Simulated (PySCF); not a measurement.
# HF (charge +1): geometry relaxation

HF, charge +1, multiplicity 2, computed with B3LYP/6-31G*, UKS (PySCF 2.14.0).

The atoms were displaced at random from an optimised geometry. The geometry is that of the parent species in another charge or spin state. Figures and captions count atoms from 1; the log counts them from 0 in places.

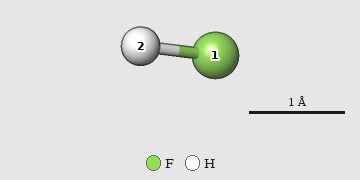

Figure 1. The input geometry (ball-and-stick view, seen at a tilt; atoms are numbered from 1 in the order of the input). Bond lengths as drawn: F–H 0.93 Å.

Summary:

| quantity | value |
| --- | --- |
| outcome | converged |
| total energy | −99.848527 hartree |
| basis functions | 16 |
| ⟨S²⟩ | 0.752 |
| zero-point energy | 0.006576 hartree |
| wavenumbers, lowest and highest | 2886 cm⁻¹ |
| hardware | 1 thread of Intel Xeon (Granite Rapids), 192 GiB of memory available, shared host |
| wall time | 9.6 s |
| peak memory | 0.34 GiB |

The input (job.py):
```python
import numpy
from pyscf import gto, dft, symm
from pyscf.hessian import thermo
from pyscf.geomopt.geometric_solver import kernel as optimise

system = gto.M(
    atom='geometry.xyz',
    verbose=3,
    max_memory=1860,
    charge=1,
    basis='6-31g*',
    spin=1,
)

mf = dft.UKS(system)
mf.xc = 'b3lyp'
mf.grids.level = 4
mf.conv_tol = 1e-10
mf = mf.newton()
converged, mol_eq = optimise(mf, maxsteps=80)
print('converged:', converged)
print(mol_eq.tostring())

mf.reset(mol_eq)
system = mol_eq
mf.kernel()
energy = mf.e_tot
print('E = %.10f Eh' % energy)
hess = mf.Hessian().kernel()
modes = thermo.harmonic_analysis(system, hess)
print('frequencies (1/cm)', numpy.round(modes['freq_wavenumber'], 1))
symm.geom.TOLERANCE = 1e-3  # for the symmetry number
th = thermo.thermo(mf, modes['freq_au'], 298.15, 101325)
thermo.dump_thermo(system, th)
```

File geometry.xyz:
```
2
FH
F     -0.376482     0.133315    -0.184401
H      0.418415    -0.161413     0.190544
```

Command:
```bash
OMP_NUM_THREADS=1 python job.py
```

Log:
```
#|     Arguments passed to driver run_optimizer():      |#
customengine              <pyscf.geomopt.geometric_solver.PySCFEngine object>
maxiter                   80
----------------------------------------------------------
Custom engine selected.
Bonds will be generated from interatomic distances less than 1.20 times sum of covalent radii
6 internal coordinates being used (instead of 6 Cartesians)
Internal coordinate system (atoms numbered from 1):
Distance 1-2
Translation-X 1-2
Translation-Y 1-2
Translation-Z 1-2
Rotation-A 1-2
Rotation-B 1-2
Rotation-C 1-2
<class 'geometric.internal.Distance'> : 1
<class 'geometric.internal.TranslationX'> : 1
<class 'geometric.internal.TranslationY'> : 1
<class 'geometric.internal.TranslationZ'> : 1
<class 'geometric.internal.RotationA'> : 1
<class 'geometric.internal.RotationB'> : 1
<class 'geometric.internal.RotationC'> : 1
> ===== Optimization Info: ====
> Job type: Energy minimization
> Maximum number of optimization cycles: 80
> Initial / maximum trust radius (Angstrom): 0.100 / 0.300
> Convergence Criteria:
> Will converge when all 5 criteria are reached:
>  |Delta-E| < 1.00e-06
>  RMS-Grad  < 3.00e-04
>  Max-Grad  < 4.50e-04
>  RMS-Disp  < 1.20e-03
>  Max-Disp  < 1.80e-03
> === End Optimization Info ===

Geometry optimization cycle 1
Cartesian coordinates (Angstrom)
 Atom        New coordinates             dX        dY        dZ
   F  -0.376482   0.133315  -0.184401    0.000000 -0.000000  0.000000
   H   0.418415  -0.161413   0.190544    0.000000  0.000000  0.000000

WARN: Mole.unit (angstrom) is changed to Bohr

WARN: HOMO -0.509119555414544 >= LUMO -0.509119555414544

converged SCF energy = -99.8402556128895  <S^2> = 0.75142818  2S+1 = 2.0014277
--------------- SecondOrderUKS_Scanner gradients ---------------
         x                y                z
0 F     0.0789401363    -0.0292669539     0.0372337298
1 H    -0.0789380529     0.0292694397    -0.0372334287
----------------------------------------------
cycle 1: E = -99.8402556129  dE = -99.8403  norm(grad) = 0.130187
Step    0 : Gradient = 9.206e-02/9.206e-02 (rms/max) Energy = -99.8402556129
Hessian Eigenvalues: 5.00000e-02 5.00000e-02 5.00000e-02 ... 5.00000e-02 5.00000e-02 6.32254e-01

Geometry optimization cycle 2
Cartesian coordinates (Angstrom)
 Atom        New coordinates             dX        dY        dZ
   F  -0.409552   0.145531  -0.199962   -0.033070  0.012216 -0.015561
   H   0.451441  -0.173681   0.206099    0.033026 -0.012268  0.015555
converged SCF energy = -99.8479562718046  <S^2> = 0.75165392  2S+1 = 2.0016532
--------------- SecondOrderUKS_Scanner gradients ---------------
         x                y                z
0 F     0.0171434652    -0.0063545948     0.0080832552
1 H    -0.0171414112     0.0063561461    -0.0080835402
----------------------------------------------
cycle 2: E = -99.8479562718  dE = -0.00770066  norm(grad) = 0.02827
Step    1 : Displace = 3.852e-02/3.852e-02 (rms/max) Trust = 1.000e-01 (=) Grad = 1.999e-02/1.999e-02 (rms/max) E (change) = -99.8479562718 (-7.701e-03) Quality = 1.149
Hessian Eigenvalues: 5.00000e-02 5.00000e-02 5.00000e-02 ... 5.00000e-02 5.00000e-02 4.94961e-01

Geometry optimization cycle 3
Cartesian coordinates (Angstrom)
 Atom        New coordinates             dX        dY        dZ
   F  -0.418761   0.148908  -0.204242   -0.009209  0.003377 -0.004280
   H   0.460595  -0.177100   0.210386    0.009153 -0.003419  0.004287
converged SCF energy = -99.8484716390635  <S^2> = 0.75173209  2S+1 = 2.0017313
--------------- SecondOrderUKS_Scanner gradients ---------------
         x                y                z
0 F     0.0050465213    -0.0018700236     0.0023776875
1 H    -0.0050452085     0.0018712524    -0.0023783913
----------------------------------------------
cycle 3: E = -99.8484716391  dE = -0.000515367  norm(grad) = 0.00832047
Step    2 : Displace = 1.069e-02/1.069e-02 (rms/max) Trust = 1.414e-01 (+) Grad = 5.883e-03/5.884e-03 (rms/max) E (change) = -99.8484716391 (-5.154e-04) Quality = 1.277
Hessian Eigenvalues: 4.99999e-02 5.00000e-02 5.00000e-02 ... 5.00000e-02 5.00000e-02 3.49283e-01

Geometry optimization cycle 4
Cartesian coordinates (Angstrom)
 Atom        New coordinates             dX        dY        dZ
   F  -0.422624   0.150309  -0.205991   -0.003862  0.001401 -0.001749
   H   0.464412  -0.178542   0.212157    0.003818 -0.001442  0.001771
converged SCF energy = -99.8485257483224  <S^2> = 0.7517671  2S+1 = 2.0017663
--------------- SecondOrderUKS_Scanner gradients ---------------
         x                y                z
0 F     0.0005135309    -0.0001896639     0.0002403042
1 H    -0.0005124590     0.0001907642    -0.0002411123
----------------------------------------------
cycle 4: E = -99.8485257483  dE = -5.41093e-05  norm(grad) = 0.000845324
Step    3 : Displace = 4.457e-03/4.457e-03 (rms/max) Trust = 2.000e-01 (+) Grad = 5.977e-04/5.979e-04 (rms/max) E (change) = -99.8485257483 (-5.411e-05) Quality = 1.092
Hessian Eigenvalues: 4.99996e-02 5.00000e-02 5.00000e-02 ... 5.00000e-02 5.00000e-02 3.13799e-01

Geometry optimization cycle 5
Cartesian coordinates (Angstrom)
 Atom        New coordinates             dX        dY        dZ
   F  -0.423082   0.150461  -0.206153   -0.000459  0.000152 -0.000162
   H   0.464844  -0.178722   0.212339    0.000432 -0.000180  0.000182
converged SCF energy = -99.8485263357943  <S^2> = 0.75177115  2S+1 = 2.0017704
--------------- SecondOrderUKS_Scanner gradients ---------------
         x                y                z
0 F     0.0000189540    -0.0000063102     0.0000071458
1 H    -0.0000178949     0.0000073970    -0.0000079590
----------------------------------------------
cycle 5: E = -99.8485263358  dE = -5.87472e-07  norm(grad) = 2.98065e-05
```

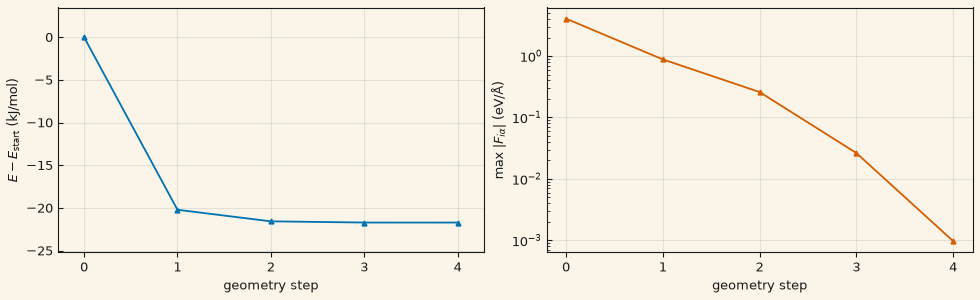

Figure 2. Progress of the relaxation, step by step (steps are counted from 0).

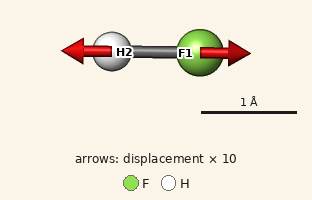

Figure 3. The starting structure with the displacements as red arrows, magnified 10 times (ball-and-stick view, seen at a tilt). The two geometries are laid on each other by the best rigid fit. The largest moves after the best rigid fit, 0.054 Å, are those of F1 and H2. Largest moves by element: F 0.054 Å, H 0.054 Å. Distances before and after: F1–H2 0.927 → 1.035 Å. After 4 geometry steps the energy has fallen by 21.7 kJ/mol. The largest force component goes from 4.1 to 0.00097 eV/Å. (Atoms are counted from 1 in the order of the input.)

```
Step    4 : Displace = 5.040e-04/5.040e-04 (rms/max) Trust = 2.828e-01 (+) Grad = 2.108e-05/2.122e-05 (rms/max) E (change) = -99.8485263358 (-5.875e-07) Quality = 1.032
Hessian Eigenvalues: 4.99996e-02 5.00000e-02 5.00000e-02 ... 5.00000e-02 5.00000e-02 3.13799e-01
Converged! =D

converged: True
F          -0.42308220        0.15046108       -0.20615347
H           0.46484401       -0.17872188        0.21233943

WARN: HOMO -0.495697031433887 >= LUMO -0.495697031433886

converged SCF energy = -99.8485270439052  <S^2> = 0.75177097  2S+1 = 2.0017702
E = -99.8485270439 Eh
frequencies (1/cm) [2886.5]
temperature 298.1500 [K]
pressure 101325.00 [Pa]
Rotational constants [GHz] inf 492.54962 492.54962
Symmetry number 1
Zero-point energy (ZPE) 0.00658 [Eh]   17264.924 [J/mol]
                           tot       elec      trans        rot        vib
Entropy [J/mol/K]       181.264      5.763    146.112     29.389      0.000
Cv [J/mol/K]             20.788      0.000     12.472      8.314      0.001
Cp [J/mol/K]             29.102      0.000     20.786      8.314      0.001
Internal energy [J/mol]                      3718.434   2478.956  17264.955
Internal energy [Eh]   -99.83959  -99.84853
Enthalpy [J/mol]                             6197.391   2478.956  17264.955
Enthalpy [Eh]          -99.83865
Gibbs free energy [J/mol]                  -37365.800  -6283.443  17264.922
Gibbs free energy [Eh] -99.85923
```

Trajectory as extended XYZ (Å, eV, eV/Å), 5 frames, from step=0 to step=4:
```
2
Properties=species:S:1:pos:R:3:forces:R:3 step=0 energy=-2716.79176
F    -0.3765    0.1333   -0.1844   -4.0593   1.5050  -1.9146
H     0.4184   -0.1614    0.1905    4.0592  -1.5051   1.9146
2
Properties=species:S:1:pos:R:3:forces:R:3 step=1 energy=-2717.00130
F    -0.4096    0.1455   -0.2000   -0.8816   0.3268  -0.4157
H     0.4514   -0.1737    0.2061    0.8814  -0.3268   0.4157
2
Properties=species:S:1:pos:R:3:forces:R:3 step=2 energy=-2717.01533
F    -0.4188    0.1489   -0.2042   -0.2595   0.0962  -0.1223
H     0.4606   -0.1771    0.2104    0.2594  -0.0962   0.1223
2
Properties=species:S:1:pos:R:3:forces:R:3 step=3 energy=-2717.01680
F    -0.4226    0.1503   -0.2060   -0.0264   0.0098  -0.0124
H     0.4644   -0.1785    0.2122    0.0264  -0.0098   0.0124
2
Properties=species:S:1:pos:R:3:forces:R:3 step=4 energy=-2717.01682
F    -0.4231    0.1505   -0.2062   -0.0010   0.0003  -0.0004
H     0.4648   -0.1787    0.2123    0.0009  -0.0004   0.0004
```
